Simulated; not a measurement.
## Run report: AlAsH, geometry relaxation (part 1 of 3)

- system: AlAsH (slab, 3 atoms in the cell)
- method: DFT PBE+D3(BJ), scalar-relativistic, plane waves, PAW, PAW set soft_1, spin-polarised

The input holds or restrains some coordinates. Forces given for the steps count only the free coordinates. Figures and captions count atoms from 1; the log counts them from 0 in places.

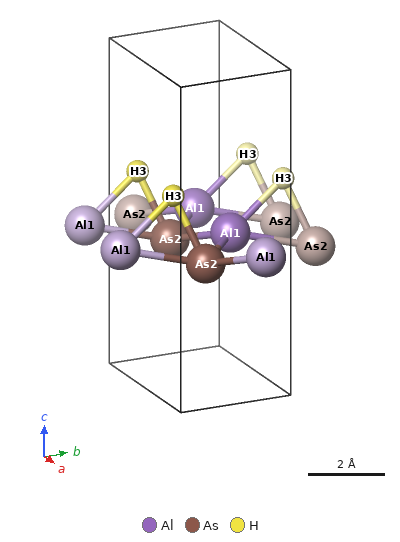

Fig. 1: The starting structure (ball-and-stick view of the 2 × 1 repeat of the cell, with the vacuum cut short, seen slightly off an axis; neighbours outside the cell are drawn fainter; atoms are numbered from 1 in the order of the input). An atom can appear more than once, as a periodic image. Near neighbours in the periodic cell (some may lie outside the picture): Al has 3 As at 2.38 Å and 1 H at 2.09 Å; As has 3 Al at 2.38 Å and 1 H at 2.00 Å; H has 1 Al at 2.09 Å and 1 As at 2.00 Å.

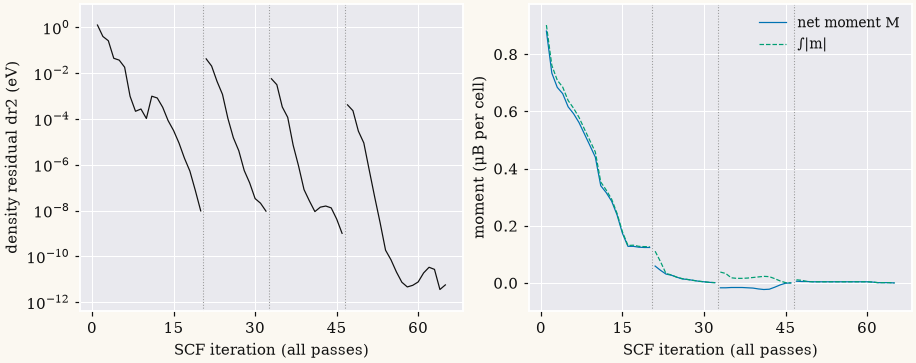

Fig. 2: Convergence of the self-consistent field: density residual dr2 and magnetic moment against the SCF iteration. The dotted lines part the SCF passes of the relaxation: geometry steps, rejected trials and re-solves on a re-selected basis. The passes take 20, 12, 14 and 19 iterations. The net moment goes from 0.9 to 0.0 μB per cell, and ∫|m| falls to zero.

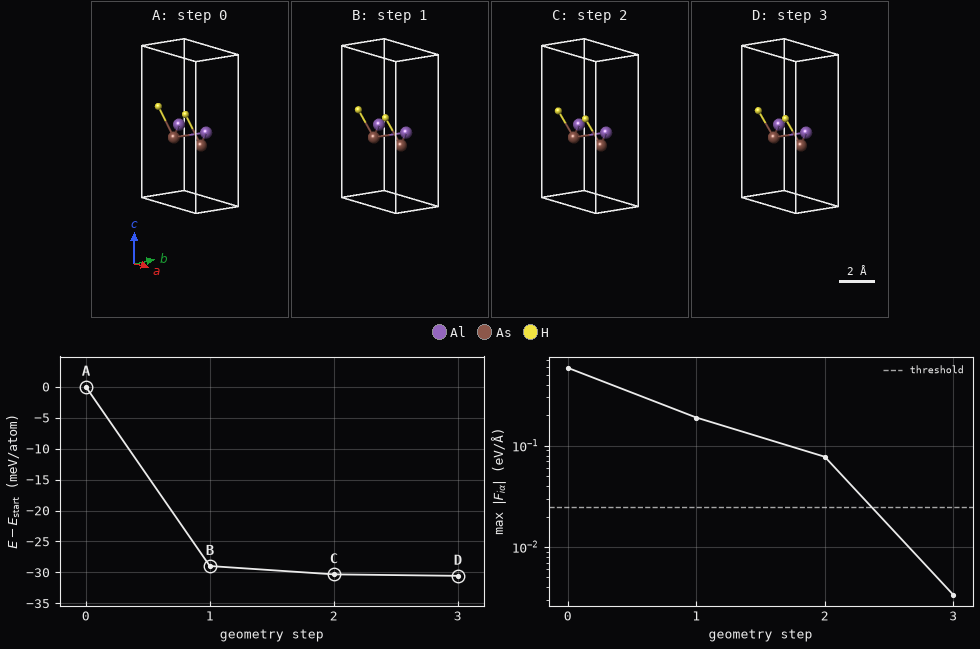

Fig. 3: Frames of the restrained relaxation (ball-and-stick view of the 2 × 1 repeat of the cell, with the vacuum cut short, seen slightly off an axis) above the curves, on which the letters mark them (the first geometry is step 0 here and step 1 in the log).

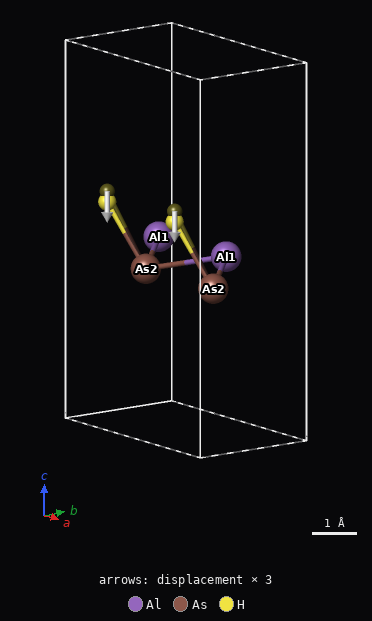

Fig. 4: Start (faint) and end (solid) with the displacements as white arrows, magnified 3 times (ball-and-stick view of the 2 × 1 repeat of the cell, with the vacuum cut short, seen slightly off an axis). H3 moves most: 0.24 Å. Al and As stay in place. The cell stays as it was. Among the contacts that change: As2–H3 1.999 → 1.783 Å, Al1–H3 2.092 → 1.946 Å. Among the angles that change: Al1–H3–As2 71.0° → 79.0°, As2–Al1–H3 52.7° → 47.5°, Al1–As2–H3 102.1° → 105.1°. The energy falls by 30.5 meV per atom in 3 geometry steps. The largest force component goes from 0.59 to 0.0034 eV/Å. (Atoms are counted from 1 in the order of the input.)

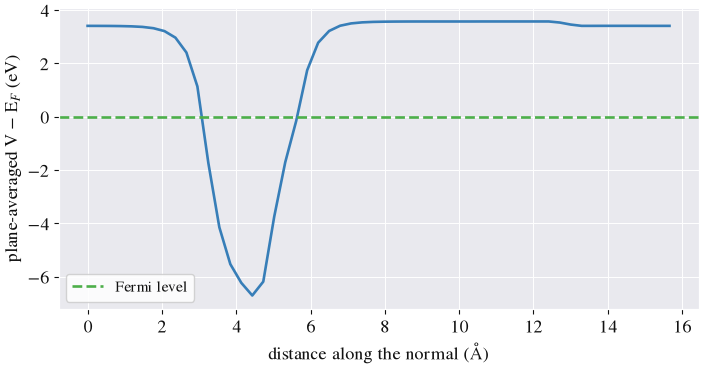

Fig. 5: Plane average of the electrostatic potential energy of an electron across the cell, from the Fermi level. The vacuum level lies 3.57 eV above the Fermi level on the upper side and 3.41 eV on the lower.

The input and output of the run follow.

Input file
```yaml
crystal:
  lattice:
    - [4.0381638309, 0.0, 0.0]
    - [-2.0190819154, 3.4971524622, 0.0]
    - [0.0, 0.0, 15.958638677]
  atoms:
    - { symbol: Al, position: [0.3333333333, 0.6666666667, 0.2793871562] }
    - { symbol: As, position: [0.6666666667, 0.3333333333, 0.2506479457] }
    - { symbol: H, position: [0.4444444444, 1.1111111111, 0.3625460238], spin: 1.0 }
basis:
  ecutwfc: 420
kpoints:
  mp_grid: { grid: [9, 9, 1] }
hamiltonian:
  xc: pbe
  pseudopotentials: { kind: paw, paw: { folder: soft_1 } }
  dispersion: d3bj
scf:
  occupations: { method: gaussian, width: 0.05 }
output:
  forces: true
  eigenvalues: true
  populations: true
magnetization:
  spin_polarized: true
relax:
  adjacent_minimum: "off"
  f_tol: 0.025
  max_steps: 16
  constraints: [{ sites: [0, 1] }, { sites: [2], fix: xy }]
efield:
  axis: 3
  dipole_correction: true
  ramp_width: 0.04
```

Launched with:
```bash
dft run input.yaml --threads 1 --pin off --max-ram 3072MiB --backend cpu --events-out ev --progress --plain --runs-dir out
```

What the program printed
```
Engine: dft, aarch64-unknown-linux-gnu
Pseudopotentials: kind: paw
Pseudopotential: Al, paw, valence charge 3, recommended cutoff 420 eV (normal), [file]
Pseudopotential: As, paw, valence charge 15, recommended cutoff 420 eV (normal), [file]
Pseudopotential: H, paw, valence charge 1, recommended cutoff 420 eV (normal), [file]
Functional definition: PBE
  parameter kappa = 0.804
  parameter beta = 0.06672455060314922
  exchange = pbe_x(kappa = kappa, mu = beta*pi^2/3)
  correlation = pbe_c(beta = beta)
Crystal: 3 atoms, lattice volume = 225.369 Å³
Basis set: ecut = 420 eV, 4409 PW (Γ), exchange–correlation on 54×54×216 points (8 copies of the dense FFT grid, shifted against one another)
Bands: 14, of which v1, the nominal top of the filled ones, is band 10 counted from 1 (9 counted from 0)
Symmetry: 1 space group operations
k-points: 41 of 81 (time reversal used)
Non-local potential: Al, projectors of the file, l = 0: 2, l = 1: 2, l = 2: 1
Non-local potential: As, projectors of the file, l = 0: 2, l = 1: 2, l = 2: 3, l = 3: 1
Non-local potential: H, projectors of the file, l = 0: 2, l = 1: 1
PAW form: soft (Blöchl's): semilocal exchange-correlation on the pseudo side does not see the compensation charge
PAW one-centre angular grid: Al, 110 points (default); XC on 64 Gauss nodes
PAW one-centre angular grid: As, 590 points (default); XC on 64 Gauss nodes
PAW one-centre angular grid: H, 110 points (default); XC on 64 Gauss nodes
Initial density: superposition of atomic densities (neutral atoms: chi_scale 0, normalization atom)
Starting moments: Σ|m| = 1 μB on 1 of 3 sites
Initial wavefunctions: pseudopotential atomic-orbital guess
Functional: x = pbe(κ = 0.804, μ = 0.2195149727645171), c = pbe(β = 0.06672455060314922)
SCF iter   1: F=—  HF=-5407.970888 eV  |F-HF|=—  |Δ(HF+E_count)|=         —  Δρ=1.19e-2 (↑9.98e-3 ↓1.19e-2)  dr2=1.28e0  dr2_m=6.29e-2  M=0.881 μB ∫|m|=0.902 μB  β_m=0.30  ethr=3.10e-3  p=0.000 e·Å  D=1.18e-6 V/Å  ΔV_dip=-0.00 eV  dr2_dipole=9.45e-3  V_vac-E_F(+/−)=5.07/5.07 eV  ⟨swp⟩=7.5  Hψ=8298  notcnv=0
efield: sawtooth ramp at fractional position 0.7866 (placed from the atoms, in the widest stretch of the axis that holds none; the zero of the levels goes with the place), width 0.0400; the density the first Hamiltonian is built on has a dipole p = 0.000 e·Å; the dipole correction subtracts the counter field D = 1.18e-6 V/Å, which shifts the + side's vacuum level by -0.00 eV against the − side's; the planar-averaged density in the ramp window peaks in size at 1.8e-6 e/Å³
preconditioner: auto → none  [insulator: Δε(μ)=0.057 eV  Ē_g=7.395 eV  σ=0.050 eV  W_gap=0.56  n_scr=14 (ndim 8)  ℏωp=6.5 eV  f_vac=0.656  D(μ)=0.89/eV (n_scr^D=4)  ε∞_Penn≈1.8]
SCF iter   2: F=—  HF=-5407.934076 eV  |F-HF|=—  |Δ(HF+E_count)|=   3.68e-2  Δρ=1.04e-2 (↑6.00e-3 ↓1.04e-2)  dr2=4.06e-1  dr2_m=7.04e-2  M=0.734 μB ∫|m|=0.761 μB  β_m=0.30  ethr=3.10e-3  p=0.046 e·Å  D=3.70e-2 V/Å  ΔV_dip=-0.59 eV  dr2_dipole=1.79e-2  V_vac-E_F(+/−)=4.25/4.84 eV  ⟨swp⟩=3.0  Hψ=2522  notcnv=0  defer=34  κ⁻¹=1.0e0(r=1)
preconditioner: auto → LDOS  [metal: Δε(μ)=0.009 eV  Ē_g=7.175 eV  σ=0.050 eV  W_gap=0.10  n_scr=14 (ndim 8)  ℏωp=6.5 eV  f_vac=0.664  D(μ)=1.43/eV (n_scr^D=4)]
spin=Collinear: LDOS preconditioning applied to the charge; magnetization (m = ρ↑ − ρ↓) channel mixes plain (no charge-response kernel on spin).
SCF iter   3: F=—  HF=-5408.027614 eV  |F-HF|=—  |Δ(HF+E_count)|=   9.35e-2  Δρ=8.60e-3 (↑4.08e-3 ↓8.60e-3)  dr2=2.64e-1  dr2_m=5.12e-2  M=0.684 μB ∫|m|=0.709 μB  β_m=0.30  ethr=2.14e-3  p=0.045 e·Å  D=3.58e-2 V/Å  ΔV_dip=-0.57 eV  dr2_dipole=2.58e-2  V_vac-E_F(+/−)=4.09/4.66 eV  ⟨swp⟩=2.0  Hψ=1377  notcnv=0  defer=34  κ⁻¹=2.5e-2(r=2)
SCF iter   4: F=—  HF=-5408.050860 eV  |F-HF|=—  |Δ(HF+E_count)|=   2.32e-2  Δρ=5.42e-3 (↑3.39e-3 ↓5.42e-3)  dr2=4.52e-2  dr2_m=3.44e-2  M=0.662 μB ∫|m|=0.685 μB  β_m=0.30  ethr=1.39e-3  p=0.006 e·Å  D=5.11e-3 V/Å  ΔV_dip=-0.08 eV  dr2_dipole=9.96e-4  V_vac-E_F(+/−)=4.14/4.22 eV  ⟨swp⟩=3.2  Hψ=1894  notcnv=0  defer=33  κ⁻¹=2.8e-3(r=3)
SCF iter   5: F=—  HF=-5408.091005 eV  |F-HF|=—  |Δ(HF+E_count)|=   4.01e-2  Δρ=4.63e-3 (↑2.59e-3 ↓4.63e-3)  dr2=3.76e-2  dr2_m=2.54e-2  M=0.616 μB ∫|m|=0.638 μB  β_m=0.30  ethr=2.38e-4  p=0.011 e·Å  D=8.61e-3 V/Å  ΔV_dip=-0.14 eV  dr2_dipole=6.44e-3  V_vac-E_F(+/−)=4.02/4.16 eV  ⟨swp⟩=3.2  Hψ=2462  notcnv=0  defer=31  κ⁻¹=7.2e-4(r=4)
SCF iter   6: F=—  HF=-5408.113076 eV  |F-HF|=—  |Δ(HF+E_count)|=   2.21e-2  Δρ=3.65e-3 (↑2.24e-3 ↓3.65e-3)  dr2=1.84e-2  dr2_m=1.70e-2  M=0.592 μB ∫|m|=0.611 μB  β_m=0.30  ethr=1.98e-4  p=-0.000 e·Å  D=-2.64e-4 V/Å  ΔV_dip=0.00 eV  dr2_dipole=3.10e-3  V_vac-E_F(+/−)=4.08/4.07 eV  ⟨swp⟩=2.3  Hψ=1561  notcnv=0  defer=31  κ⁻¹=1.2e-4(r=5)
SCF iter   7: F=—  HF=-5408.126225 eV  |F-HF|=—  |Δ(HF+E_count)|=   1.31e-2  Δρ=2.52e-3 (↑2.36e-3 ↓2.52e-3)  dr2=9.92e-4  dr2_m=1.20e-2  M=0.561 μB ∫|m|=0.579 μB  β_m=0.30  ethr=9.69e-5  p=-0.018 e·Å  D=-1.46e-2 V/Å  ΔV_dip=0.23 eV  dr2_dipole=4.44e-6  V_vac-E_F(+/−)=4.16/3.93 eV  ⟨swp⟩=2.5  Hψ=1729  notcnv=0  defer=31  κ⁻¹=4.6e-5(r=6)
SCF iter   8: F=—  HF=-5408.137016 eV  |F-HF|=—  |Δ(HF+E_count)|=   1.08e-2  Δρ=2.14e-3 (↑2.10e-3 ↓2.14e-3)  dr2=2.19e-4  dr2_m=9.23e-3  M=0.521 μB ∫|m|=0.538 μB  β_m=0.30  ethr=5.22e-6  p=-0.019 e·Å  D=-1.49e-2 V/Å  ΔV_dip=0.24 eV  dr2_dipole=1.39e-5  V_vac-E_F(+/−)=4.14/3.91 eV  ⟨swp⟩=2.0  Hψ=1939  notcnv=0  defer=30  κ⁻¹=2.7e-5(r=7)
SCF iter   9: F=—  HF=-5408.144606 eV  |F-HF|=—  |Δ(HF+E_count)|=   7.59e-3  Δρ=1.90e-3 (↑1.82e-3 ↓1.90e-3)  dr2=2.75e-4  dr2_m=7.14e-3  M=0.481 μB ∫|m|=0.498 μB  β_m=0.30  ethr=1.15e-6  p=-0.019 e·Å  D=-1.53e-2 V/Å  ΔV_dip=0.24 eV  dr2_dipole=4.81e-5  V_vac-E_F(+/−)=4.14/3.90 eV  ⟨swp⟩=2.4  Hψ=1583  notcnv=0  defer=30  κ⁻¹=1.8e-6(r=8)
SCF iter  10: F=—  HF=-5408.150463 eV  |F-HF|=—  |Δ(HF+E_count)|=   5.86e-3  Δρ=1.67e-3 (↑1.67e-3 ↓1.65e-3)  dr2=1.06e-4  dr2_m=5.70e-3  M=0.440 μB ∫|m|=0.458 μB  β_m=1.20  ethr=1.15e-6  p=-0.022 e·Å  D=-1.73e-2 V/Å  ΔV_dip=0.28 eV  dr2_dipole=6.86e-6  V_vac-E_F(+/−)=4.15/3.87 eV  ⟨swp⟩=2.0  Hψ=1603  notcnv=0  defer=29
Mixer restart at iter 10: flushing history
spin-set hold released at iteration 10 (site moments contracting): the magnetisation degrees of freedom join the quasi-Newton model from the next iteration; the mixer history was flushed
SCF iter  11: F=—  HF=-5408.164851 eV  |F-HF|=—  |Δ(HF+E_count)|=   1.44e-2  Δρ=8.58e-4 (↑8.58e-4 ↓7.75e-4)  dr2=9.98e-4  dr2_m=1.30e-3  M=0.340 μB ∫|m|=0.353 μB  β_m=0.43  ethr=5.57e-7  p=-0.022 e·Å  D=-1.74e-2 V/Å  ΔV_dip=0.28 eV  dr2_dipole=1.12e-4  V_vac-E_F(+/−)=4.12/3.84 eV  ⟨swp⟩=3.6  Hψ=2420  notcnv=0  defer=28
density mixer auto → msr1: a metal under ldos (density of states about μ 0.96 of a free-electron gas's, 14 screened modes)
SCF iter  12: F=—  HF=-5408.168415 eV  |F-HF|=—  |Δ(HF+E_count)|=   3.56e-3  Δρ=4.94e-4 (↑4.94e-4 ↓3.81e-4)  dr2=8.33e-4  dr2_m=3.43e-4  M=0.316 μB ∫|m|=0.325 μB  β_m=0.71  ethr=5.57e-7  p=-0.022 e·Å  D=-1.80e-2 V/Å  ΔV_dip=0.29 eV  dr2_dipole=1.21e-4  V_vac-E_F(+/−)=4.10/3.81 eV  ⟨swp⟩=3.6  Hψ=2175  notcnv=0  defer=28
SCF iter  13: F=—  HF=-5408.169937 eV  |F-HF|=—  |Δ(HF+E_count)|=   1.52e-3  Δρ=3.08e-4 (↑3.08e-4 ↓2.54e-4)  dr2=3.28e-4  dr2_m=1.36e-4  M=0.286 μB ∫|m|=0.293 μB  β_m=0.75  ethr=5.57e-7  p=-0.024 e·Å  D=-1.96e-2 V/Å  ΔV_dip=0.31 eV  dr2_dipole=3.88e-5  V_vac-E_F(+/−)=4.08/3.77 eV  ⟨swp⟩=3.1  Hψ=2022  notcnv=0  defer=26
SCF iter  14: F=—  HF=-5408.170666 eV  |F-HF|=—  |Δ(HF+E_count)|=   7.29e-4  Δρ=2.28e-4 (↑2.28e-4 ↓2.27e-4)  dr2=8.52e-5  dr2_m=9.95e-5  M=0.238 μB ∫|m|=0.243 μB  β_m=0.87  ethr=5.57e-7  p=-0.027 e·Å  D=-2.14e-2 V/Å  ΔV_dip=0.34 eV  dr2_dipole=1.19e-5  V_vac-E_F(+/−)=4.07/3.73 eV  ⟨swp⟩=3.5  Hψ=2320  notcnv=0  defer=26
SCF iter  15: F=—  HF=-5408.171602 eV  |F-HF|=—  |Δ(HF+E_count)|=   9.36e-4  Δρ=2.08e-4 (↑1.84e-4 ↓2.08e-4)  dr2=3.17e-5  dr2_m=7.55e-5  M=0.173 μB ∫|m|=0.178 μB  β_m=0.53  ethr=4.49e-7  p=-0.029 e·Å  D=-2.31e-2 V/Å  ΔV_dip=0.37 eV  dr2_dipole=8.12e-7  V_vac-E_F(+/−)=4.06/3.69 eV  ⟨swp⟩=3.5  Hψ=2266  notcnv=0  defer=25
SCF iter  16: F=—  HF=-5408.172204 eV  |F-HF|=—  |Δ(HF+E_count)|=   6.02e-4  Δρ=3.98e-5 (↑3.36e-5 ↓3.98e-5)  dr2=8.99e-6  dr2_m=1.52e-6  M=0.128 μB ∫|m|=0.131 μB  β_m=0.75  ethr=8.22e-8  p=-0.030 e·Å  D=-2.41e-2 V/Å  ΔV_dip=0.38 eV  dr2_dipole=1.40e-8  V_vac-E_F(+/−)=4.04/3.66 eV  ⟨swp⟩=12.1  Hψ=7322  notcnv=0
SCF iter  17: F=—  HF=-5408.172211 eV  |F-HF|=—  |Δ(HF+E_count)|=   7.19e-6  Δρ=2.74e-5 (↑1.86e-5 ↓2.74e-5)  dr2=1.96e-6  dr2_m=9.42e-7  M=0.128 μB ∫|m|=0.132 μB  β_m=0.85  ethr=4.73e-8  p=-0.030 e·Å  D=-2.40e-2 V/Å  ΔV_dip=0.38 eV  dr2_dipole=1.19e-7  V_vac-E_F(+/−)=4.04/3.66 eV  ⟨swp⟩=6.8  Hψ=5218  notcnv=0
SCF iter  18: F=—  HF=-5408.172218 eV  |F-HF|=—  |Δ(HF+E_count)|=   6.70e-6  Δρ=8.12e-6 (↑3.95e-6 ↓8.12e-6)  dr2=5.37e-7  dr2_m=2.55e-8  M=0.125 μB ∫|m|=0.128 μB  β_m=0.81  ethr=1.03e-8  p=-0.030 e·Å  D=-2.41e-2 V/Å  ΔV_dip=0.39 eV  dr2_dipole=4.02e-8  V_vac-E_F(+/−)=4.04/3.65 eV  ⟨swp⟩=6.5  Hψ=5190  notcnv=0
SCF iter  19: F=—  HF=-5408.172218 eV  |F-HF|=—  |Δ(HF+E_count)|=   1.17e-7  Δρ=3.37e-6 (↑1.94e-6 ↓3.37e-6)  dr2=7.68e-8  dr2_m=5.94e-9  M=0.124 μB ∫|m|=0.127 μB  β_m=0.91  ethr=2.83e-9  p=-0.030 e·Å  D=-2.42e-2 V/Å  ΔV_dip=0.39 eV  dr2_dipole=9.14e-9  V_vac-E_F(+/−)=4.04/3.65 eV  ⟨swp⟩=4.8  Hψ=4208  notcnv=0
SCF iter  20: F=-5408.172218 eV  HF=-5408.172218 eV  |F-HF|=7.57e-9  |Δ(HF+E_count)|=   5.38e-8  Δρ=1.23e-6 (↑1.10e-6 ↓1.23e-6)  dr2=9.73e-9  dr2_m=1.56e-9  M=0.124 μB ∫|m|=0.127 μB  ethr=4.04e-10  p=-0.030 e·Å  D=-2.42e-2 V/Å  ΔV_dip=0.39 eV  dr2_dipole=1.20e-9  V_vac-E_F(+/−)=4.04/3.65 eV  ⟨swp⟩=4.0  Hψ=3303  notcnv=0
SCF 1 converged in 20 iterations: F = -5408.172218 eV  dr2 = 9.73e-9
  greatest PAW one-centre occupation: 0.999 electrons in one spin orbital (limit 2), on the As atom at site 1 (counted from 0), in its partial waves of l = 2
```

The PBE+D3(BJ) relaxation behind this (3 atoms in its input) needed 3.2 min of wall time on one thread of Arm Neoverse V2, with a peak memory of 0.58 GiB. The host was shared, and the program was a development build.
